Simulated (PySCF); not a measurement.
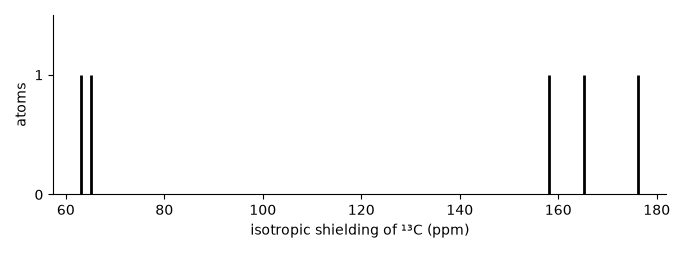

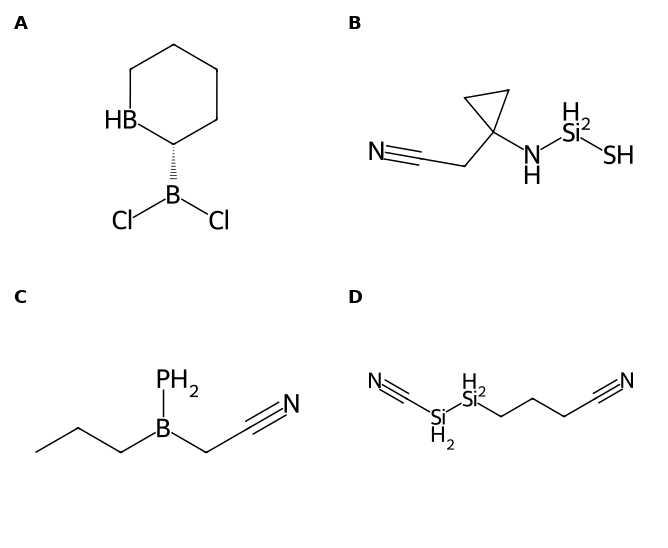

The sticks are computed shieldings of one of the molecules, for one fixed geometry (GFN2-xTB) with near-equal lines merged to their mean. Low shielding means a high chemical shift. Method: GIAO PBE0/pcSseg-1 NMR shielding, non-relativistic, gas phase (PySCF 2.14.0).

Which molecule gives this pattern?

Answer. D, `N#CCCC[SiH2][SiH2]C#N`. Its 5 C atoms give lines at 63.1, 65.0, 158.2, 165.2, 176.3 ppm.

The geometry is semi-empirical. Around B, P, Si such bond lengths and angles can be off by a tenth of an ångström or more and by several degrees, and values that hang on the shape move with them.

Timing: 4 timed runs behind this (PBE0/pcSseg-1 NMR shielding; inputs of 19 atoms) needed 56 to 86 s of wall time each, on one thread of Arm Neoverse N1. The hosts were shared with other jobs, which can slow a run.
